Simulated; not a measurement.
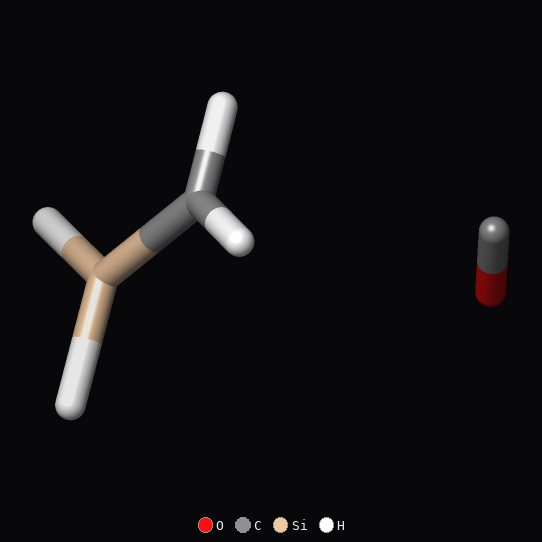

Computed geometry: PBE0-D4/def2-TZVP optimisation. No frequency run is at hand to confirm it as a minimum. Level of theory: RKS PBE0-D4/def2-TZVPP.

### Estimate the LUMO energy (Kohn–Sham orbital).

−1.36 eV.

### Estimate the dispersion correction.

−9.9 kJ/mol.

### What is the HOMO energy (Kohn–Sham orbital)?

−6.67 eV.

Cost: the PBE0-D4/def2-TZVPP run behind this (8 atoms in its input) took 2.2 s (wall time) on 2 threads of Arm Neoverse V2. The host was shared, so the time is rough. The program was a development build.
